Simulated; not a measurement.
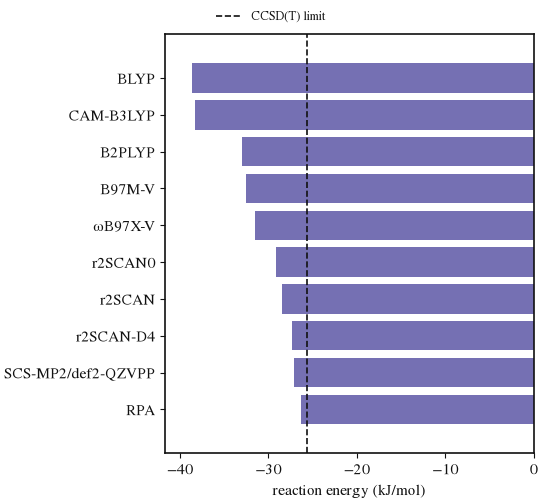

Electronic reaction energy of C₂H₆ClNSi (CN(C)[Si]Cl) [singlet] + CH₄O (CO) → CH₃ClOSi (CO[Si]Cl) [singlet] + C₂H₇N (CNC) (SMILES in brackets) at several levels (functionals in def2-TZVPP unless a basis is named), isolated molecules at PBE0-D4 triple-zeta geometries, minima by their frequencies, no zero-point or thermal terms. The line is frozen-core CCSD(T) at the basis limit (MP2 extrapolated from triple and quadruple zeta, plus CCSD(T) less MP2 in a smaller set). B2PLYP and RPA hold a correlation term that converges slowly with the basis, so part of the distance to the limit is basis error. No dispersion term is added to BLYP, CAM-B3LYP, B2PLYP, r2SCAN0 and r2SCAN. The distance of SCS-MP2/def2-QZVPP to the limit includes basis error.

What do zero-point energy and temperature add?

Zero-point change 1.2 kJ/mol; at 298.15 K and 1 bar the CCSD(T) limit plus thermal terms gives an enthalpy of reaction of −24.8 and a free energy of −28.6 kJ/mol (harmonic PBE0-D4 modes, ideal gas).

Give the values.

| level | kJ/mol | less CCSD(T) limit |
| --- | --- | --- |
| BLYP | −38.6 | −13.0 |
| CAM-B3LYP | −38.3 | −12.7 |
| B2PLYP | −32.9 | −7.3 |
| B97M-V | −32.5 | −6.9 |
| ωB97X-V | −31.5 | −5.9 |
| r2SCAN0 | −29.1 | −3.5 |
| r2SCAN | −28.4 | −2.8 |
| r2SCAN-D4 | −27.3 | −1.7 |
| SCS-MP2/def2-QZVPP | −27.1 | −1.5 |
| RPA | −26.3 | −0.7 |
| CCSD(T) limit | −25.6 | 0.0 |

Caveats: one conformer of each flexible molecule.
